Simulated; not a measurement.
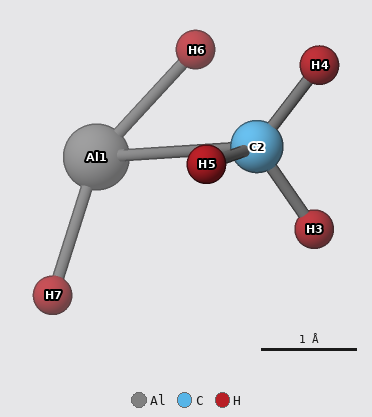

The starting structure (ball-and-stick view, seen at a tilt; atoms are numbered from 1 in the order of the input). Sticks mark near contacts. Bond lengths as drawn: Al–C 2.26 Å, Al–H 1.57 Å and C–H 1.09 Å.

Molecular dynamics of CH$_{5}$Al (part 1 of 3)

CH$_{5}$Al, computed with RHF/def2-SVP.

It belongs to a series of runs on one base structure; here: dynamics from the highest image of the converged band. Figures and captions count atoms from 1; the log counts them from 0 in places.

What the program printed
```
Engine: dft, aarch64-unknown-linux-gnu
Functional definition: HF
  exchange = exact_x
  correlation = 0
610 factors; integrals over basis functions are off by at most 5.8e-4 eV
mean field evaluation 1: about -7682.7784 eV, gradient 2.6e1 eV
mean field evaluation 2: about -7682.7796 eV, gradient 2.6e1 eV
mean field evaluation 4: about -7685.2090 eV, gradient 2.4e0 eV
mean field evaluation 8: about -7685.2578 eV, gradient 5.1e-4 eV
mean field -7685.25775485 eV, -282.4280132359 hartree, gradient 9.0e-6 eV, S^2 0.000000; 0 other end points of the search recorded, 0 dependent functions left out
the calculation of the forces begins
reference -7685.25775485 eV, -282.4280132359 hartree; 12, 12 occupied and 45, 45 virtual orbitals, 610 factors
md step     0: t =     0.00 fs  T =   300.0 K  F+E_penalty+E_count = -7685.25775485 eV  E_kin = 0.193890 eV  conserved = -7685.06386485 eV  (28 SCF iters)
these checks for a lower state are left out or cut short: starts, cluster_reference, orbital_swaps, neighbouring_geometries, increment
610 factors; integrals over basis functions are off by at most 5.1e-4 eV
mean field evaluation 16: about -7685.2501 eV, gradient 1.9e-5 eV
mean field -7685.25008353 eV, -282.4277313201 hartree, gradient 1.9e-5 eV, S^2 0.000000; 0 other end points of the search recorded, 0 dependent functions left out
the calculation of the forces begins
reference -7685.25008353 eV, -282.4277313201 hartree; 12, 12 occupied and 45, 45 virtual orbitals, 610 factors
md step     1: t =     0.50 fs  T =   288.2 K  F+E_penalty+E_count = -7685.25008353 eV  E_kin = 0.186295 eV  conserved = -7685.06378901 eV  (23 SCF iters)
[... from here on the SCF iterations and repeated set-up lines of each step are left out, up to the last step ...]
md step     2: t =     1.00 fs  T =   256.1 K  F+E_penalty+E_count = -7685.22891729 eV  E_kin = 0.165493 eV  conserved = -7685.06342424 eV  (23 SCF iters)
md step     3: t =     1.50 fs  T =   212.4 K  F+E_penalty+E_count = -7685.20016976 eV  E_kin = 0.137290 eV  conserved = -7685.06288014 eV  (24 SCF iters)
md step     4: t =     2.00 fs  T =   170.2 K  F+E_penalty+E_count = -7685.17237003 eV  E_kin = 0.109980 eV  conserved = -7685.06238962 eV  (25 SCF iters)
md step     5: t =     2.50 fs  T =   140.7 K  F+E_penalty+E_count = -7685.15311094 eV  E_kin = 0.090929 eV  conserved = -7685.06218218 eV  (25 SCF iters)
md step     6: t =     3.00 fs  T =   128.9 K  F+E_penalty+E_count = -7685.14562995 eV  E_kin = 0.083306 eV  conserved = -7685.06232351 eV  (25 SCF iters)
md step     7: t =     3.50 fs  T =   131.7 K  F+E_penalty+E_count = -7685.14781937 eV  E_kin = 0.085146 eV  conserved = -7685.06267315 eV  (24 SCF iters)
md step     8: t =     4.00 fs  T =   141.2 K  F+E_penalty+E_count = -7685.15427713 eV  E_kin = 0.091276 eV  conserved = -7685.06300101 eV  (24 SCF iters)
md step     9: t =     4.50 fs  T =   149.5 K  F+E_penalty+E_count = -7685.15975942 eV  E_kin = 0.096619 eV  conserved = -7685.06314077 eV  (24 SCF iters)
md step    10: t =     5.00 fs  T =   152.8 K  F+E_penalty+E_count = -7685.16178717 eV  E_kin = 0.098731 eV  conserved = -7685.06305615 eV  (24 SCF iters)
md step    11: t =     5.50 fs  T =   152.5 K  F+E_penalty+E_count = -7685.16134602 eV  E_kin = 0.098537 eV  conserved = -7685.06280892 eV  (24 SCF iters)
md step    12: t =     6.00 fs  T =   154.0 K  F+E_penalty+E_count = -7685.16205409 eV  E_kin = 0.099560 eV  conserved = -7685.06249413 eV  (24 SCF iters)
md step    13: t =     6.50 fs  T =   164.8 K  F+E_penalty+E_count = -7685.16873239 eV  E_kin = 0.106539 eV  conserved = -7685.06219386 eV  (24 SCF iters)
md step    14: t =     7.00 fs  T =   192.1 K  F+E_penalty+E_count = -7685.18610219 eV  E_kin = 0.124141 eV  conserved = -7685.06196098 eV  (23 SCF iters)
md step    15: t =     7.50 fs  T =   241.5 K  F+E_penalty+E_count = -7685.21790798 eV  E_kin = 0.156087 eV  conserved = -7685.06182111 eV  (23 SCF iters)
md step    16: t =     8.00 fs  T =   316.7 K  F+E_penalty+E_count = -7685.26647519 eV  E_kin = 0.204696 eV  conserved = -7685.06177954 eV  (24 SCF iters)
md step    17: t =     8.50 fs  T =   419.0 K  F+E_penalty+E_count = -7685.33260978 eV  E_kin = 0.270782 eV  conserved = -7685.06182788 eV  (24 SCF iters)
md step    18: t =     9.00 fs  T =   547.4 K  F+E_penalty+E_count = -7685.41575404 eV  E_kin = 0.353809 eV  conserved = -7685.06194523 eV  (24 SCF iters)
md step    19: t =     9.50 fs  T =   699.8 K  F+E_penalty+E_count = -7685.51437155 eV  E_kin = 0.452275 eV  conserved = -7685.06209679 eV  (24 SCF iters)
md step    20: t =    10.00 fs  T =   873.2 K  F+E_penalty+E_count = -7685.62656962 eV  E_kin = 0.564337 eV  conserved = -7685.06223289 eV  (24 SCF iters)
md step    21: t =    10.50 fs  T =  1065.5 K  F+E_penalty+E_count = -7685.75094145 eV  E_kin = 0.688643 eV  conserved = -7685.06229808 eV  (24 SCF iters)
md step    22: t =    11.00 fs  T =  1276.8 K  F+E_penalty+E_count = -7685.88746035 eV  E_kin = 0.825204 eV  conserved = -7685.06225586 eV  (24 SCF iters)
md step    23: t =    11.50 fs  T =  1510.0 K  F+E_penalty+E_count = -7686.03801352 eV  E_kin = 0.975885 eV  conserved = -7685.06212864 eV  (27 SCF iters)
md step    24: t =    12.00 fs  T =  1770.0 K  F+E_penalty+E_count = -7686.20598012 eV  E_kin = 1.143955 eV  conserved = -7685.06202492 eV  (24 SCF iters)
md step    25: t =    12.50 fs  T =  2061.6 K  F+E_penalty+E_count = -7686.39449499 eV  E_kin = 1.332384 eV  conserved = -7685.06211067 eV  (23 SCF iters)
md step    26: t =    13.00 fs  T =  2384.9 K  F+E_penalty+E_count = -7686.60387843 eV  E_kin = 1.541365 eV  conserved = -7685.06251391 eV  (23 SCF iters)
md step    27: t =    13.50 fs  T =  2733.1 K  F+E_penalty+E_count = -7686.82965873 eV  E_kin = 1.766434 eV  conserved = -7685.06322475 eV  (22 SCF iters)
md step    28: t =    14.00 fs  T =  3092.3 K  F+E_penalty+E_count = -7687.06263657 eV  E_kin = 1.998551 eV  conserved = -7685.06408517 eV  (22 SCF iters)
md step    29: t =    14.50 fs  T =  3444.6 K  F+E_penalty+E_count = -7687.29115669 eV  E_kin = 2.226274 eV  conserved = -7685.06488287 eV  (21 SCF iters)
md step    30: t =    15.00 fs  T =  3773.5 K  F+E_penalty+E_count = -7687.50425784 eV  E_kin = 2.438793 eV  conserved = -7685.06546478 eV  (21 SCF iters)
md step    31: t =    15.50 fs  T =  4066.6 K  F+E_penalty+E_count = -7687.69403964 eV  E_kin = 2.628254 eV  conserved = -7685.06578546 eV  (21 SCF iters)
md step    32: t =    16.00 fs  T =  4317.8 K  F+E_penalty+E_count = -7687.85646288 eV  E_kin = 2.790579 eV  conserved = -7685.06588370 eV  (21 SCF iters)
md step    33: t =    16.50 fs  T =  4525.8 K  F+E_penalty+E_count = -7687.99084118 eV  E_kin = 2.925007 eV  conserved = -7685.06583409 eV  (20 SCF iters)
md step    34: t =    17.00 fs  T =  4692.9 K  F+E_penalty+E_count = -7688.09871369 eV  E_kin = 3.033003 eV  conserved = -7685.06571116 eV  (20 SCF iters)
md step    35: t =    17.50 fs  T =  4823.0 K  F+E_penalty+E_count = -7688.18265890 eV  E_kin = 3.117083 eV  conserved = -7685.06557540 eV  (21 SCF iters)
md step    36: t =    18.00 fs  T =  4920.1 K  F+E_penalty+E_count = -7688.24531125 eV  E_kin = 3.179841 eV  conserved = -7685.06547069 eV  (20 SCF iters)
md step    37: t =    18.50 fs  T =  4987.2 K  F+E_penalty+E_count = -7688.28864219 eV  E_kin = 3.223216 eV  conserved = -7685.06542632 eV  (20 SCF iters)
md step    38: t =    19.00 fs  T =  5025.6 K  F+E_penalty+E_count = -7688.31349427 eV  E_kin = 3.248037 eV  conserved = -7685.06545767 eV  (20 SCF iters)
md step    39: t =    19.50 fs  T =  5034.5 K  F+E_penalty+E_count = -7688.31936889 eV  E_kin = 3.253807 eV  conserved = -7685.06556226 eV  (20 SCF iters)
md step    40: t =    20.00 fs  T =  5011.3 K  F+E_penalty+E_count = -7688.30451751 eV  E_kin = 3.238803 eV  conserved = -7685.06571403 eV  (20 SCF iters)
md step    41: t =    20.50 fs  T =  4952.1 K  F+E_penalty+E_count = -7688.26641665 eV  E_kin = 3.200559 eV  conserved = -7685.06585739 eV  (20 SCF iters)
md step    42: t =    21.00 fs  T =  4853.4 K  F+E_penalty+E_count = -7688.20268681 eV  E_kin = 3.136775 eV  conserved = -7685.06591204 eV  (20 SCF iters)
md step    43: t =    21.50 fs  T =  4713.9 K  F+E_penalty+E_count = -7688.11236029 eV  E_kin = 3.046564 eV  conserved = -7685.06579641 eV  (20 SCF iters)
md step    44: t =    22.00 fs  T =  4536.0 K  F+E_penalty+E_count = -7687.99710993 eV  E_kin = 2.931635 eV  conserved = -7685.06547464 eV  (20 SCF iters)
md step    45: t =    22.50 fs  T =  4327.3 K  F+E_penalty+E_count = -7687.86173699 eV  E_kin = 2.796733 eV  conserved = -7685.06500422 eV  (20 SCF iters)
md step    46: t =    23.00 fs  T =  4098.3 K  F+E_penalty+E_count = -7687.71324969 eV  E_kin = 2.648712 eV  conserved = -7685.06453768 eV  (20 SCF iters)
md step    47: t =    23.50 fs  T =  3859.4 K  F+E_penalty+E_count = -7687.55857053 eV  E_kin = 2.494325 eV  conserved = -7685.06424525 eV  (21 SCF iters)
md step    48: t =    24.00 fs  T =  3617.3 K  F+E_penalty+E_count = -7687.40203360 eV  E_kin = 2.337835 eV  conserved = -7685.06419883 eV  (21 SCF iters)
md step    49: t =    24.50 fs  T =  3373.1 K  F+E_penalty+E_count = -7687.24433242 eV  E_kin = 2.180013 eV  conserved = -7685.06431913 eV  (28 SCF iters)
md step    50: t =    25.00 fs  T =  3124.3 K  F+E_penalty+E_count = -7687.08367407 eV  E_kin = 2.019237 eV  conserved = -7685.06443664 eV  (22 SCF iters)
md step    51: t =    25.50 fs  T =  2868.5 K  F+E_penalty+E_count = -7686.91829032 eV  E_kin = 1.853886 eV  conserved = -7685.06440432 eV  (23 SCF iters)
md step    52: t =    26.00 fs  T =  2606.4 K  F+E_penalty+E_count = -7686.74868016 eV  E_kin = 1.684513 eV  conserved = -7685.06416731 eV  (22 SCF iters)
md step    53: t =    26.50 fs  T =  2343.7 K  F+E_penalty+E_count = -7686.57851857 eV  E_kin = 1.514760 eV  conserved = -7685.06375884 eV  (23 SCF iters)
md step    54: t =    27.00 fs  T =  2090.3 K  F+E_penalty+E_count = -7686.41421983 eV  E_kin = 1.350963 eV  conserved = -7685.06325683 eV  (23 SCF iters)
md step    55: t =    27.50 fs  T =  1858.3 K  F+E_penalty+E_count = -7686.26376089 eV  E_kin = 1.201017 eV  conserved = -7685.06274386 eV  (23 SCF iters)
md step    56: t =    28.00 fs  T =  1660.4 K  F+E_penalty+E_count = -7686.13537793 eV  E_kin = 1.073092 eV  conserved = -7685.06228551 eV  (23 SCF iters)
md step    57: t =    28.50 fs  T =  1507.9 K  F+E_penalty+E_count = -7686.03648867 eV  E_kin = 0.974562 eV  conserved = -7685.06192667 eV  (23 SCF iters)
md step    58: t =    29.00 fs  T =  1410.0 K  F+E_penalty+E_count = -7685.97294722 eV  E_kin = 0.911255 eV  conserved = -7685.06169259 eV  (23 SCF iters)
md step    59: t =    29.50 fs  T =  1372.5 K  F+E_penalty+E_count = -7685.94863019 eV  E_kin = 0.887039 eV  conserved = -7685.06159094 eV  (23 SCF iters)
md step    60: t =    30.00 fs  T =  1398.3 K  F+E_penalty+E_count = -7685.96532894 eV  E_kin = 0.903716 eV  conserved = -7685.06161342 eV  (23 SCF iters)
md step    61: t =    30.50 fs  T =  1487.2 K  F+E_penalty+E_count = -7686.02292150 eV  E_kin = 0.961183 eV  conserved = -7685.06173816 eV  (23 SCF iters)
md step    62: t =    31.00 fs  T =  1636.7 K  F+E_penalty+E_count = -7686.11976329 eV  E_kin = 1.057822 eV  conserved = -7685.06194126 eV  (23 SCF iters)
md step    63: t =    31.50 fs  T =  1842.6 K  F+E_penalty+E_count = -7686.25311096 eV  E_kin = 1.190891 eV  conserved = -7685.06222007 eV  (23 SCF iters)
md step    64: t =    32.00 fs  T =  2099.0 K  F+E_penalty+E_count = -7686.41921277 eV  E_kin = 1.356587 eV  conserved = -7685.06262533 eV  (23 SCF iters)
md step    65: t =    32.50 fs  T =  2397.2 K  F+E_penalty+E_count = -7686.61260689 eV  E_kin = 1.549334 eV  conserved = -7685.06327285 eV  (22 SCF iters)
md step    66: t =    33.00 fs  T =  2723.5 K  F+E_penalty+E_count = -7686.82451125 eV  E_kin = 1.760223 eV  conserved = -7685.06428830 eV  (22 SCF iters)
md step    67: t =    33.50 fs  T =  3056.6 K  F+E_penalty+E_count = -7687.04116594 eV  E_kin = 1.975498 eV  conserved = -7685.06566837 eV  (22 SCF iters)
md step    68: t =    34.00 fs  T =  3368.3 K  F+E_penalty+E_count = -7687.24409768 eV  E_kin = 2.176959 eV  conserved = -7685.06713845 eV  (22 SCF iters)
md step    69: t =    34.50 fs  T =  3630.0 K  F+E_penalty+E_count = -7687.41419705 eV  E_kin = 2.346039 eV  conserved = -7685.06815789 eV  (22 SCF iters)
md step    70: t =    35.00 fs  T =  3823.6 K  F+E_penalty+E_count = -7687.53933696 eV  E_kin = 2.471167 eV  conserved = -7685.06816973 eV  (22 SCF iters)
md step    71: t =    35.50 fs  T =  3953.1 K  F+E_penalty+E_count = -7687.62188428 eV  E_kin = 2.554877 eV  conserved = -7685.06700710 eV  (21 SCF iters)
md step    72: t =    36.00 fs  T =  4046.4 K  F+E_penalty+E_count = -7687.68038592 eV  E_kin = 2.615186 eV  conserved = -7685.06519990 eV  (22 SCF iters)
md step    73: t =    36.50 fs  T =  4143.1 K  F+E_penalty+E_count = -7687.74149465 eV  E_kin = 2.677671 eV  conserved = -7685.06382394 eV  (20 SCF iters)
md step    74: t =    37.00 fs  T =  4271.9 K  F+E_penalty+E_count = -7687.82473677 eV  E_kin = 2.760946 eV  conserved = -7685.06379102 eV  (20 SCF iters)
md step    75: t =    37.50 fs  T =  4432.7 K  F+E_penalty+E_count = -7687.92999731 eV  E_kin = 2.864861 eV  conserved = -7685.06513585 eV  (22 SCF iters)
md step    76: t =    38.00 fs  T =  4595.7 K  F+E_penalty+E_count = -7688.03723690 eV  E_kin = 2.970210 eV  conserved = -7685.06702688 eV  (20 SCF iters)
md step    77: t =    38.50 fs  T =  4718.6 K  F+E_penalty+E_count = -7688.11808957 eV  E_kin = 3.049609 eV  conserved = -7685.06848047 eV  (20 SCF iters)
md step    78: t =    39.00 fs  T =  4766.8 K  F+E_penalty+E_count = -7688.14977578 eV  E_kin = 3.080782 eV  conserved = -7685.06899419 eV  (20 SCF iters)
md step    79: t =    39.50 fs  T =  4725.2 K  F+E_penalty+E_count = -7688.12256379 eV  E_kin = 3.053921 eV  conserved = -7685.06864260 eV  (20 SCF iters)
md step    80: t =    40.00 fs  T =  4597.5 K  F+E_penalty+E_count = -7688.03918647 eV  E_kin = 2.971393 eV  conserved = -7685.06779323 eV  (20 SCF iters)
md step    81: t =    40.50 fs  T =  4399.1 K  F+E_penalty+E_count = -7687.90994168 eV  E_kin = 2.843140 eV  conserved = -7685.06680201 eV  (20 SCF iters)
md step    82: t =    41.00 fs  T =  4149.6 K  F+E_penalty+E_count = -7687.74772964 eV  E_kin = 2.681863 eV  conserved = -7685.06586672 eV  (21 SCF iters)
md step    83: t =    41.50 fs  T =  3868.4 K  F+E_penalty+E_count = -7687.56518665 eV  E_kin = 2.500156 eV  conserved = -7685.06503035 eV  (21 SCF iters)
md step    84: t =    42.00 fs  T =  3573.7 K  F+E_penalty+E_count = -7687.37395992 eV  E_kin = 2.309699 eV  conserved = -7685.06426049 eV  (21 SCF iters)
md step    85: t =    42.50 fs  T =  3282.5 K  F+E_penalty+E_count = -7687.18502632 eV  E_kin = 2.121484 eV  conserved = -7685.06354257 eV  (21 SCF iters)
md step    86: t =    43.00 fs  T =  3010.7 K  F+E_penalty+E_count = -7687.00872444 eV  E_kin = 1.945786 eV  conserved = -7685.06293853 eV  (22 SCF iters)
md step    87: t =    43.50 fs  T =  2771.4 K  F+E_penalty+E_count = -7686.85370351 eV  E_kin = 1.791137 eV  conserved = -7685.06256646 eV  (21 SCF iters)
md step    88: t =    44.00 fs  T =  2572.5 K  F+E_penalty+E_count = -7686.72512831 eV  E_kin = 1.662620 eV  conserved = -7685.06250825 eV  (20 SCF iters)
md step    89: t =    44.50 fs  T =  2414.9 K  F+E_penalty+E_count = -7686.62348577 eV  E_kin = 1.560762 eV  conserved = -7685.06272334 eV  (20 SCF iters)
md step    90: t =    45.00 fs  T =  2293.3 K  F+E_penalty+E_count = -7686.54521108 eV  E_kin = 1.482155 eV  conserved = -7685.06305584 eV  (20 SCF iters)
md step    91: t =    45.50 fs  T =  2199.7 K  F+E_penalty+E_count = -7686.48500558 eV  E_kin = 1.421671 eV  conserved = -7685.06333433 eV  (20 SCF iters)
md step    92: t =    46.00 fs  T =  2127.4 K  F+E_penalty+E_count = -7686.43842585 eV  E_kin = 1.374957 eV  conserved = -7685.06346890 eV  (20 SCF iters)
md step    93: t =    46.50 fs  T =  2073.1 K  F+E_penalty+E_count = -7686.40331227 eV  E_kin = 1.339835 eV  conserved = -7685.06347776 eV  (21 SCF iters)
md step    94: t =    47.00 fs  T =  2036.5 K  F+E_penalty+E_count = -7686.37961967 eV  E_kin = 1.316169 eV  conserved = -7685.06345074 eV  (21 SCF iters)
md step    95: t =    47.50 fs  T =  2018.7 K  F+E_penalty+E_count = -7686.36814931 eV  E_kin = 1.304654 eV  conserved = -7685.06349560 eV  (20 SCF iters)
md step    96: t =    48.00 fs  T =  2019.6 K  F+E_penalty+E_count = -7686.36898382 eV  E_kin = 1.305289 eV  conserved = -7685.06369516 eV  (21 SCF iters)
md step    97: t =    48.50 fs  T =  2036.5 K  F+E_penalty+E_count = -7686.38029735 eV  E_kin = 1.316220 eV  conserved = -7685.06407764 eV  (26 SCF iters)
```

The run behind this (7 atoms in its input) took 78 s (wall time) on one thread of Arm Neoverse V1, with a peak memory of 0.09 GiB. The command was `dft run input.yaml --threads 1 --pin off --max-ram 2048MiB --backend cpu --events-out ev --progress --plain --runs-dir out`. The host was shared, so the time is rough. The program was a development build.
